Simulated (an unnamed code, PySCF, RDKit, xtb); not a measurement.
# Which structure has the formula CH4AuB?

Task: start from the formula CH4AuB, draw up candidate structures, narrow them down in stages, and characterise the one that lies lowest at 298.15 K.

Plan: many cheap relaxations first (GFN2-xTB), then density-functional screening, relaxation at PBE0-D3(BJ)/def2-SVP, vibrations and a final energy. The numbers are computed, not measured.

6 further runs of the same task are left out: 6 set aside as unsound or not needed.

### 1 Possible bonding patterns

All bonding patterns within simple valence rules are listed by program: one Lewis structure each, at most two rings and one unusual centre or charged pair. O–O, O–halogen and N–halogen bonds and N–N–N chains are not drawn. That gives 7 candidates.

| label | SMILES | spin |
| --- | --- | --- |
| c070 | [BH2][Au-][CH2+] | singlet |
| c344 | B[CH2][Au] | singlet |
| c482 | [BH+][Au-][CH3] | singlet |
| c572 | [BH3-][CH+][Au] | singlet |
| c679 | [CH2+][BH2-][Au] | singlet |
| c792 | C[BH][Au] | singlet |
| c911 | C[B+][AuH-] | singlet |

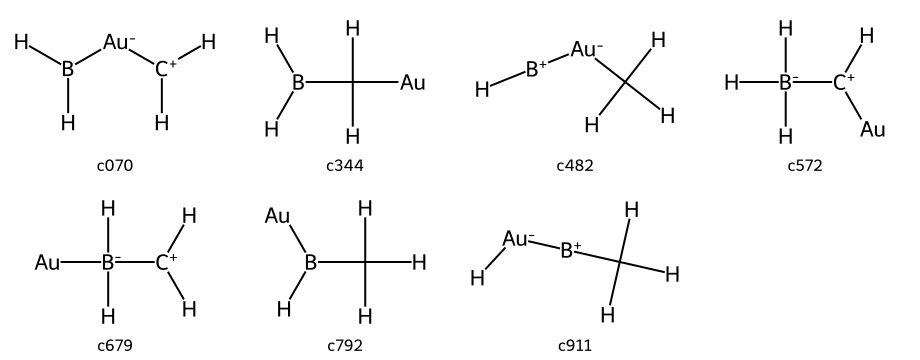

Structural formulas of the candidates.

Candidates are built by distance geometry, with a force field where one applies, in up to four conformers (letters a to d). 10 starts with atoms placed at random are added, to find patterns that the rules miss.

### 2 First filter: tight binding

All 17 starts are relaxed the same way. One of them, c238 (atoms placed at random), in full:

File start.xyz:

```xyz
7
c238
C      0.260520     1.422700     1.023570
Au     1.954980    -0.411710     0.437200
B     -1.615330     0.782030    -0.486410
H     -0.400830     1.012780     0.315490
H      0.556740    -0.889940    -1.143530
H     -1.173100    -0.030950     0.658850
H      0.910870    -1.963810    -0.150320
```

Command:

```console
$ xtb start.xyz --gfn 2 --opt
```

What it wrote, shortened:

```text
* xtb version 6.7.1
[...]
          :  # basis functions                  22          :
[...]
          :  # electrons                        22          :
[...]
          :  Hamiltonian                  GFN2-xTB          :
[...]
          :  net charge                          0          :
          :  unpaired electrons                  0          :
[...]
   *** convergence criteria satisfied after 23 iterations ***
[...]
   *** GEOMETRY OPTIMIZATION CONVERGED AFTER 65 ITERATIONS ***
[...]
   *** convergence criteria satisfied after 3 iterations ***
[...]
         ::                     SUMMARY                     ::
         :::::::::::::::::::::::::::::::::::::::::::::::::::::
         :: total energy              -9.155253883851 Eh    ::
         :: gradient norm              0.000622871619 Eh/a0 ::
         :: HOMO-LUMO gap              3.445155060921 eV    ::
         ::.................................................::
         :: SCC energy                -9.278131117457 Eh    ::
         :: -> isotropic ES            0.031428286061 Eh    ::
         :: -> anisotropic ES          0.012011415329 Eh    ::
         :: -> anisotropic XC          0.011184933421 Eh    ::
         :: -> dispersion             -0.003254528607 Eh    ::
         :: repulsion energy           0.122877233606 Eh    ::
         :: add. restraining           0.000000000000 Eh    ::
         :: total charge              -0.000000000000 e     ::
         :::::::::::::::::::::::::::::::::::::::::::::::::::::
[...]
        11        2.0000           -0.3231905              -8.7945 (HOMO)
        12                         -0.1965834              -5.3493 (LUMO)
[...]
     #   Z          covCN         q      C6AA      α(0)
     1   6 C        2.771    -0.234    34.257     9.586
     2  79 Au       1.722     0.208   277.716    31.923
     3   5 B        2.637     0.126    19.805     7.511
     4   1 H        0.927     0.012     2.863     2.646
     5   1 H        0.785    -0.023     3.572     2.973
     6   1 H        0.945    -0.099     5.514     3.671
     7   1 H        0.785     0.009     2.971     2.711
[...]
     #   Z sym  total        # sym  WBO       # sym  WBO       # sym  WBO
 ---------------------------------------------------------------------------
     1   6 C    3.821 --     3 B    2.145     4 H    0.979     2 Au   0.666
     2  79 Au   1.086 --     1 C    0.666     3 B    0.411
     3   5 B    3.548 --     1 C    2.145     6 H    0.970     2 Au   0.411
     4   1 H    1.000 --     1 C    0.979
     5   1 H    0.999 --     7 H    0.985
     6   1 H    0.990 --     3 B    0.970
     7   1 H    1.000 --     5 H    0.985
 ---------------------------------------------------------------------------
[...]
molecular dipole:
                 x           y           z       tot (Debye)
 q only:        0.597       0.129       0.626
   full:        0.803       0.102       0.943       3.158
molecular quadrupole (traceless):
[...]
          | TOTAL ENERGY               -9.155253883851 Eh   |
          | GRADIENT NORM               0.000622871619 Eh/α |
          | HOMO-LUMO GAP               3.445155060921 eV   |
           -------------------------------------------------
[...]
```

### 3 What the search left

15 of the 17 relaxations converged; 7 ended on a minimum already found. 8 distinct structures remain:

| label | start | SMILES after | spin | energy (kcal/mol) | note |
| --- | --- | --- | --- | --- | --- |
| c792a | drawn | C[BH][Au] | singlet | 0.0 |  |
| c170 | random and drawn | [BH2]1[CH2][Au]1 ‡ | singlet | 1.7 |  |
| c024 | random | [BH]1[CH2][AuH]1 ‡ | singlet | 18.8 |  |
| c014 | random | [CH3][B][AuH] ‡ | singlet | 45.9 |  |
| c238 | random | [BH]1[CH][Au]1.[H][H] ‡ | singlet | 61.3 | fell apart |
| c482a | drawn | [B][Au].[CH4] ‡ | singlet | 100.6 | fell apart |
| c506 | random | [CH][B][AuH].[H][H] ‡ | singlet | 105.1 | fell apart |
| c357 | random | [B][CH][AuH3] ‡ | singlet | 124.7 |  |

‡ marks the bonded skeleton alone, with all bonds drawn single: no Lewis structure was assigned that passes a check against the bond lengths.

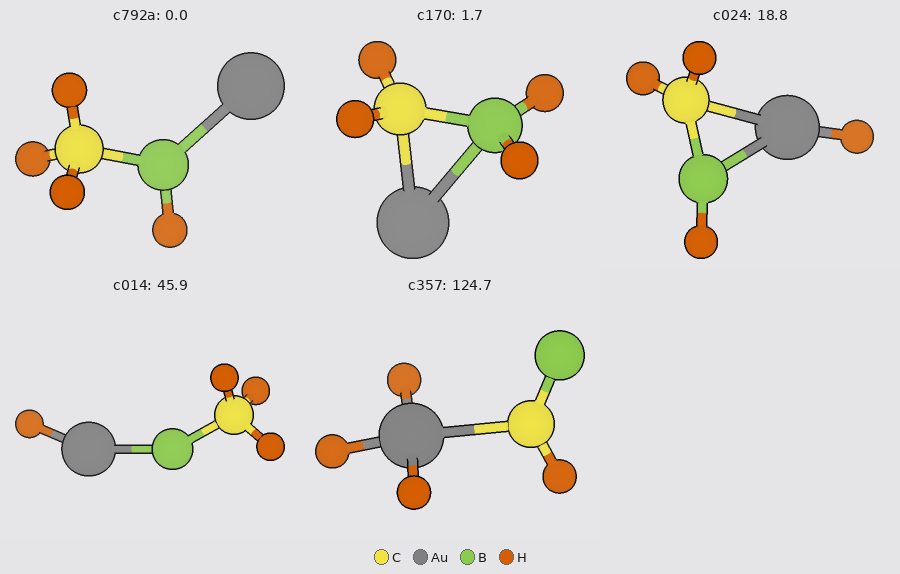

The 5 lowest minima that did not fall apart, with their GFN2-xTB energies in kcal/mol.

### 4 Screening with a density functional

A choice of the minima (the low ones first, few conformers of a pattern, up to a cap) and the lowest that fell apart get a single point at r2SCAN-D4/def2-SVP on the tight-binding geometry. The lowest singlets are also tried as triplets at the same geometry (label ending in t). The first, c792a:

File input.yaml:

```yaml
crystal:
  periodic: [false, false, false]
  atoms:
    - {symbol: C, position_ang: [-1.400218, -1.806524, -1.795347]}
    - {symbol: Au, position_ang: [0.886217, 0.319852, -2.408083]}
    - {symbol: B, position_ang: [0.103662, -1.346921, -1.645847]}
    - {symbol: H, position_ang: [-1.842556, -1.972173, -0.811091]}
    - {symbol: H, position_ang: [-2.062100, -1.137206, -2.342512]}
    - {symbol: H, position_ang: [-1.438506, -2.778988, -2.290403]}
    - {symbol: H, position_ang: [0.755056, -2.107686, -1.021201]}
basis:
  gaussian: {orbitals: def2-SVP}
scf: {lower_state_search: "off"}
hamiltonian: {xc: {name: r2SCAN}, dispersion: d4}
```

Command:

```console
$ dft run input.yaml --threads 1 --pin off --max-ram 2610MiB --events-out events.jsonl --progress --plain --runs-dir runs
```

What it wrote, shortened:

```text
Warning: RAYON_NUM_THREADS=1 ignored (pool sized by the plan → 1); use --threads N
Functional definition: r2SCAN
  name "r2SCAN"
[...]
864 factors; their error is unknown
[...]
mean field -5471.07044399 eV, -201.0581303918 hartree, gradient 5.9e-6 eV, S^2 0.000000; 0 other end points of the search recorded, 0 dependent functions left out
reference -5471.07045567 eV, -201.0581308211 hartree; 17, 17 occupied and 63, 63 virtual orbitals, 864 factors
Total energy: -5471.09759503 eV, -201.0591281744 hartree
Checks for a lower state left out: stability, starts, cluster_reference, orbital_swaps, neighbouring_geometries, increment
```

Wall time 5.1 s (1 thread of AMD EPYC (Zen 3), shared host).

Relative energies in kcal/mol, each column from its lowest structure that stays in one piece:

| label | SMILES | spin | GFN2-xTB | r2SCAN-D4/def2-SVP |
| --- | --- | --- | --- | --- |
| c792a | C[BH][Au] | singlet | 0.0 | 0.0 |
| c170 | [BH2]1[CH2][Au]1 ‡ | singlet | 1.7 | 15.7 |
| c024 | [BH]1[CH2][AuH]1 ‡ | singlet | 18.8 | 33.7 |
| c014 | [CH3][B][AuH] ‡ | singlet | 45.9 | 35.3 |
| c238 | [BH]1[CH][Au]1.[H][H] ‡ | singlet | 61.3 | 68.6 |
| c792at | C[BH][Au] | triplet | – | 81.2 |
| c170t | [BH2]1[CH2][Au]1 ‡ | triplet | – | 87.3 |
| c024t | [BH]1[CH2][AuH]1 ‡ | triplet | – | 101.6 |

‡ marks the bonded skeleton alone, with all bonds drawn single: no Lewis structure was assigned that passes a check against the bond lengths.

### 5 Relaxing the best candidates

3 candidates are relaxed at PBE0-D3(BJ)/def2-SVP (chosen among the lowest in one piece). The first, c792a:

File input.yaml:

```yaml
crystal:
  periodic: [false, false, false]
  atoms:
    - symbol: C
      position_ang: [-1.400218, -1.806524, -1.795347]
    - symbol: Au
      position_ang: [0.886217, 0.319852, -2.408083]
    - symbol: B
      position_ang: [0.103662, -1.346921, -1.645847]
    - symbol: H
      position_ang: [-1.842556, -1.972173, -0.811091]
    - symbol: H
      position_ang: [-2.062100, -1.137206, -2.342512]
    - symbol: H
      position_ang: [-1.438506, -2.778988, -2.290403]
    - symbol: H
      position_ang: [0.755056, -2.107686, -1.021201]
basis:
  gaussian: {orbitals: def2-SVP}
hamiltonian: {xc: pbe0, dispersion: d3bj}
scf: {lower_state_search: "off"}
relax: {f_tol: 0.003}
```

Command:

```console
$ dft run input.yaml --threads 1 --pin off --max-ram 2610MiB --events-out events.jsonl --progress --plain --runs-dir runs
```

What it wrote, shortened:

```text
Warning: RAYON_NUM_THREADS=1 ignored (pool sized by the plan → 1); use --threads N
[...]
Functional definition: PBE0
  name "PBE0"
[...]
918 factors; integrals over basis functions are off by at most 2.7e-4 eV
[...]
mean field -5468.07819289 eV, -200.9481671923 hartree, gradient 2.4e-6 eV, S^2 0.000000; 0 other end points of the search recorded, 0 dependent functions left out
[...]
reference -5468.07822113 eV, -200.9481682300 hartree; 17, 17 occupied and 63, 63 virtual orbitals, 918 factors
relax step   1: F+E_penalty+E_count = -5468.18743645 eV  Δ(F+E_penalty+E_count) = +0.000e0 eV  max|allowed force component| = 1.294e0 eV/Å  Δτ_max = 0.0000 Å  (15 SCF iters, accepted)
[...]
relax step   7: F+E_penalty+E_count = -5468.25540506 eV  Δ(F+E_penalty+E_count) = +1.485e-2 eV  max|allowed force component| = 5.788e-1 eV/Å  Δτ_max = 0.1987 Å  (23 SCF iters, rejected (line search))
[...]
relax step  26: F+E_penalty+E_count = -5468.27163189 eV  Δ(F+E_penalty+E_count) = -1.449e-6 eV  max|allowed force component| = 1.986e-3 eV/Å  Δτ_max = 0.0019 Å  (14 SCF iters, accepted)
Total energy: -5468.27166035 eV, -200.9552769903 hartree
Atom 0 at    -1.427271    -1.784349    -1.771941 Å, force    -0.001289    -0.001986    -0.000440 eV/Å
Atom 1 at     0.897081     0.162914    -2.572248 Å, force     0.000355     0.000318    -0.000419 eV/Å
Atom 2 at     0.058197    -1.366503    -1.584883 Å, force     0.000110     0.000070     0.001302 eV/Å
Atom 3 at    -1.866096    -2.161702    -0.833146 Å, force     0.001002     0.000785    -0.001061 eV/Å
Atom 4 at    -2.092063    -1.040868    -2.229431 Å, force     0.000022    -0.000263     0.000201 eV/Å
Atom 5 at    -1.386382    -2.657500    -2.455362 Å, force    -0.000229     0.001144     0.000626 eV/Å
Atom 6 at     0.818089    -1.981637    -0.867473 Å, force     0.000028    -0.000067    -0.000209 eV/Å
Dipole moment:    -0.128589    -0.026894    -0.050964 e Å
Checks for a lower state left out: stability, starts, cluster_reference, orbital_swaps, neighbouring_geometries, increment
```

Wall time 2.5 min (1 thread of AMD EPYC (Zen 3), shared host).

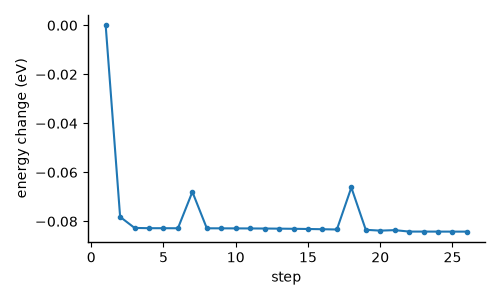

Energy along the run, all evaluated steps.

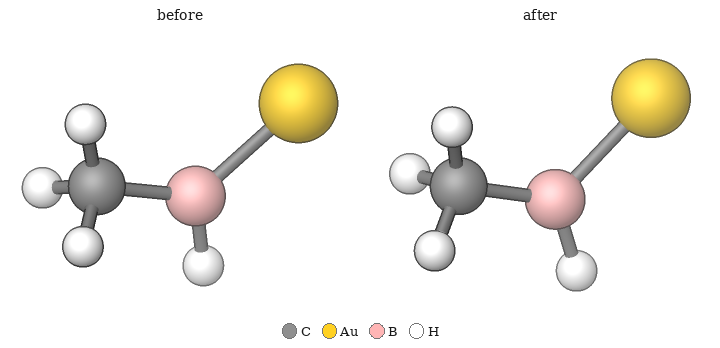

Before and after, at one scale.

After the run. Bond lengths: C1–B3 1.554 Å, Au2–B3 2.004 Å, C1–H4 1.103 Å, C1–H5 1.097 Å, C1–H6 1.110 Å, B3–H7 1.213 Å. Angles: C1–B3–Au2 123.1°, C1–B3–H7 122.3°, Au2–B3–H7 114.6°, B3–C1–H4 111.7°, B3–C1–H5 116.6°, B3–C1–H6 104.5°, H4–C1–H5 110.2°, H4–C1–H6 105.6°, H5–C1–H6 107.4°.

### 6 Ranking at PBE0-D3(BJ)/def2-SVP

| label | spin | r2SCAN-D4/def2-SVP (kcal/mol) | PBE0-D3(BJ)/def2-SVP, relaxed (kcal/mol) | time |
| --- | --- | --- | --- | --- |
| c792a | singlet | 0.0 | 0.0 | 2.5 min |
| c170 | singlet | 15.7 | 14.2 | 59 s |
| c024 | singlet | 33.7 | 29.5 | 62 s |

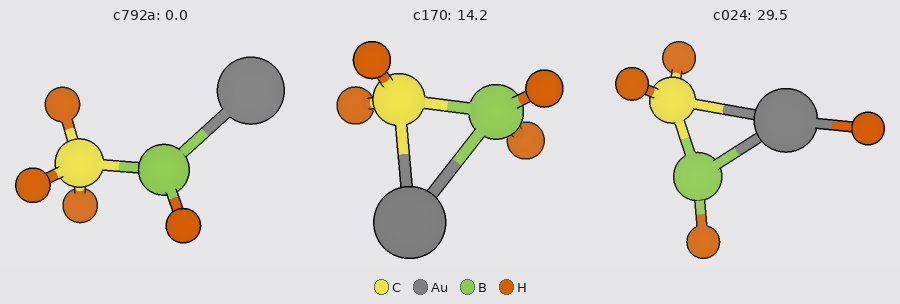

The relaxed structures, with energies at PBE0-D3(BJ)/def2-SVP in kcal/mol.

### 7 Vibrations and thermal terms

The lowest few in one piece go on as finalists. Harmonic vibrations at PBE0-D3(BJ)/def2-SVP test each finalist and give the zero-point energy and the thermal terms. The first, c792a:

File input.yaml:

```yaml
crystal:
  periodic: [false, false, false]
  atoms:
    - {symbol: C, position_ang: [-1.427271, -1.784349, -1.771941]}
    - {symbol: Au, position_ang: [0.897081, 0.162914, -2.572248]}
    - {symbol: B, position_ang: [0.058197, -1.366503, -1.584883]}
    - {symbol: H, position_ang: [-1.866096, -2.161702, -0.833146]}
    - {symbol: H, position_ang: [-2.092063, -1.040868, -2.229431]}
    - {symbol: H, position_ang: [-1.386382, -2.657500, -2.455362]}
    - {symbol: H, position_ang: [0.818089, -1.981637, -0.867473]}
basis:
  gaussian:
    orbitals: def2-SVP
total_charge: 0
magnetization:
  spin_polarized: false
hamiltonian:
  xc: {name: PBE0}
  dispersion: d3bj
scf:
  lower_state_search: off
phonons: {}
```

Command:

```console
$ dft run input.yaml --threads 1 --pin off --max-ram 2610MiB --events-out events.jsonl --progress --plain --runs-dir runs
```

What it wrote, shortened:

```text
Warning: RAYON_NUM_THREADS=1 ignored (pool sized by the plan → 1); use --threads N
Functional definition: PBE0
  name "PBE0"
[...]
918 factors; integrals over basis functions are off by at most 2.7e-4 eV
[...]
mean field -5468.16149117 eV, -200.9512283473 hartree, gradient 2.0e-6 eV, S^2 0.000000; 0 other end points of the search recorded, 0 dependent functions left out
[...]
reference -5468.16151957 eV, -200.9512293911 hartree; 17, 17 occupied and 63, 63 virtual orbitals, 918 factors
[...]
918 factors; integrals over basis functions are off by at most 2.7e-4 eV
mean field -5468.16132669 eV, -200.9512223029 hartree, gradient 1.8e-6 eV, S^2 0.000000; 0 other end points of the search recorded, 0 dependent functions left out
[...]
reference -5468.16135509 eV, -200.9512233465 hartree; 17, 17 occupied and 63, 63 virtual orbitals, 918 factors
[...]
918 factors; integrals over basis functions are off by at most 2.8e-4 eV
[...]
Total energy: -5468.27166407 eV, -200.9552771270 hartree
Atom 0 at    -1.427271    -1.784349    -1.771941 Å, force    -0.001300    -0.001979    -0.000459 eV/Å
Atom 1 at     0.897081     0.162914    -2.572248 Å, force     0.000353     0.000344    -0.000423 eV/Å
Atom 2 at     0.058197    -1.366503    -1.584883 Å, force     0.000152     0.000048     0.001309 eV/Å
Atom 3 at    -1.866096    -2.161702    -0.833146 Å, force     0.000987     0.000789    -0.001054 eV/Å
Atom 4 at    -2.092063    -1.040868    -2.229431 Å, force     0.000021    -0.000263     0.000206 eV/Å
Atom 5 at    -1.386382    -2.657500    -2.455362 Å, force    -0.000241     0.001126     0.000626 eV/Å
Atom 6 at     0.818089    -1.981637    -0.867473 Å, force     0.000028    -0.000065    -0.000205 eV/Å
Dipole moment:    -0.128589    -0.026895    -0.050963 e Å
Vibrations: 84.26 234.27 521.46 562.60 801.54 831.85 1018.46 1094.46 1294.31 1397.26 1432.09 2604.03 3022.82 3111.60 3182.87 cm⁻¹, zero-point energy 1.313854 eV
Checks for a lower state left out: stability, starts, cluster_reference, orbital_swaps, neighbouring_geometries, increment
```

Run time: 4.1 min. Hardware: 1 thread of AMD EPYC (Zen 3), shared host.

### 8 Thermal terms of the finalists

At 298.15 K and 1 atm, ideal gas, rigid rotor and harmonic oscillator:

| label | SMILES | spin | point group | lowest mode (cm⁻¹) | zero-point (kcal/mol) | G − E (kcal/mol) |
| --- | --- | --- | --- | --- | --- | --- |
| c792a | C[BH][Au] | singlet | C1 | 84 | 30.3 | 11.4 |
| c170 | [BH2]1[CH2][Au]1 ‡ | singlet | Cs | 223 | 29.8 | 11.9 |
| c024 | [BH]1[CH2][AuH]1 ‡ | singlet | Cs | 306 | 27.1 | 9.2 |

Chiral structures get −RT ln 2 for their mirror image.

‡ marks the bonded skeleton alone, with all bonds drawn single: no Lewis structure was assigned that passes a check against the bond lengths.

### 9 Last filter: a higher level

Each finalist gets a single point at CCSD(T)/def2-TZVP.

c792a, CCSD(T)/def2-TZVP:

input.yaml, as its differences from that of step 7:

```diff
@@ -11,12 +11,3 @@
 basis:
-  gaussian:
-    orbitals: def2-SVP
-total_charge: 0
-magnetization:
-  spin_polarized: false
-hamiltonian:
-  xc: {name: PBE0}
-  dispersion: d3bj
-scf:
-  lower_state_search: off
-phonons: {}
+  gaussian: {orbitals: def2-TZVP}
+correlation: {method: ccsd_t, frozen_orbitals: {Au: 0, B: 1, C: 1, H: 0}}
```

Command:

```console
$ dft run input.yaml --threads 1 --pin off --max-ram 2610MiB --events-out events.jsonl --progress --plain --runs-dir runs
```

What it wrote, shortened:

```text
Warning: RAYON_NUM_THREADS=1 ignored (pool sized by the plan → 1); use --threads N
Functional definition: HF
  name "HF"
[...]
962 factors; integrals over basis functions are off by at most 1.0e-3 eV
[...]
mean field -5433.52841759 eV, -199.6784863687 hartree, gradient 2.6e-6 eV, S^2 0.000000; 0 other end points of the search recorded, 0 dependent functions left out
2 core orbitals not correlated: weight in the atoms' cores, before any rotation towards them, 1.000 or more for the frozen orbitals, at most 0.000 for the correlated occupied ones
reference -5433.52841759 eV, -199.6784863687 hartree; 15, 15 occupied and 109, 109 virtual orbitals, 962 factors
second order -19.87733458 eV of doubles, -0.00000000 eV of singles
cycle   1  -18.57934880 eV  change     1.3e0 eV  update   1.5e-1
[...]
cycle  12  -19.43569842 eV  change   -2.6e-5 eV  update   8.8e-6
perturbative correction -0.68857400 eV, -0.0253046277 hartree
Total energy: -5453.65269001 eV, -200.4180397393 hartree
```

It took 93 s on 1 thread of AMD EPYC (Zen 3), shared host; peak memory 0.81 GiB.

### 10 c170 at CCSD(T)/def2-TZVP

File input.yaml:

```yaml
crystal:
  periodic: [false, false, false]
  atoms:
    - symbol: C
      position_ang: [0.264547, -0.969017, 0.942953]
    - symbol: Au
      position_ang: [-0.034405, -1.660918, -1.000003]
    - symbol: B
      position_ang: [-0.900556, -0.050426, 0.534173]
    - symbol: H
      position_ang: [0.105596, -1.838569, 1.595667]
    - symbol: H
      position_ang: [-0.680218, 1.039114, 0.049210]
    - symbol: H
      position_ang: [1.299769, -0.601698, 0.971467]
    - symbol: H
      position_ang: [-2.046222, -0.375716, 0.763243]
basis:
  gaussian:
    orbitals: def2-TZVP
total_charge: 0
magnetization:
  spin_polarized: false
correlation:
  method: ccsd_t
  frozen_orbitals: {Au: 0, B: 1, C: 1, H: 0}
```

Command:

```console
$ dft run input.yaml --threads 1 --pin off --max-ram 2610MiB --events-out events.jsonl --progress --plain --runs-dir runs
```

What it wrote, shortened:

```text
Warning: RAYON_NUM_THREADS=1 ignored (pool sized by the plan → 1); use --threads N
Functional definition: HF
  name "HF"
[...]
963 factors; integrals over basis functions are off by at most 1.4e-3 eV
[...]
mean field -5433.15096948 eV, -199.6646154063 hartree, gradient 3.6e-6 eV, S^2 0.000000; 0 other end points of the search recorded, 0 dependent functions left out
2 core orbitals not correlated: weight in the atoms' cores, before any rotation towards them, 1.000 or more for the frozen orbitals, at most 0.000 for the correlated occupied ones
reference -5433.15096948 eV, -199.6646154063 hartree; 15, 15 occupied and 109, 109 virtual orbitals, 963 factors
second order -19.64502733 eV of doubles, -0.00000000 eV of singles
cycle   1  -18.41958786 eV  change     1.2e0 eV  update   1.4e-1
[...]
cycle  11  -19.24527553 eV  change    2.2e-5 eV  update   3.7e-5
perturbative correction -0.70796304 eV, -0.0260171618 hartree
Total energy: -5453.10420805 eV, -200.3978833990 hartree
```

It took 1.7 min on 1 thread of AMD EPYC (Zen 3), shared host; peak memory 0.81 GiB.

[end of part 1 of 2]
